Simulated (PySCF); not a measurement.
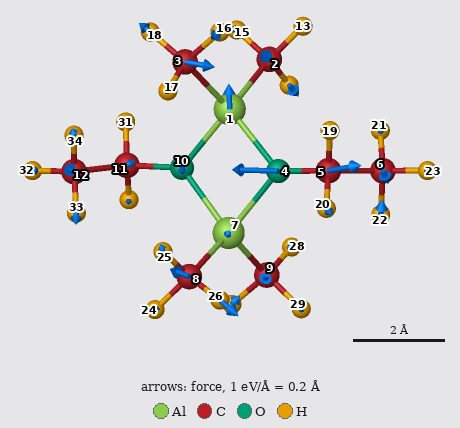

Starting geometry of C8H22Al2O2 with the computed forces as blue arrows. A ball-and-stick model, seen face on.

The start comes from GFN2-xTB. Its atoms were then displaced at random by about 0.03 Å.

Theory: PySCF 2.14.0, density-fitted response routines, PBE0-D3(BJ)/def2-SVP geometry optimisation, gas phase. 

Q: What follows when this structure is relaxed?

A: It isn't relaxed: the largest force vector, on an O atom, is 5.99 eV/Å. The final displacements follow the starting forces only in part (cosine between the two patterns 0.48). The energy falls by 27.5 kcal/mol in 6 geometry steps. The largest move after the best rigid fit is that of an Al atom, 0.14 Å. By element the largest moves are Al 0.14 Å, H 0.14 Å, O 0.10 Å, C 0.08 Å. Near-neighbour distances that change, for instance: C–O 1.300 → 1.414 Å, Al–C 2.066 → 1.961 Å, Al–O 1.793 → 1.870 Å, Al–C 2.035 → 1.961 Å. Bond angles that change, for instance: Al–C–H 119.8° → 111.9°, H–C–H 100.6° → 107.3°, O–Al–O 86.0° → 80.1°. The run took 2.6 min on 2 threads of Intel(R) Xeon(R) 6975P-C, with other jobs on the host.
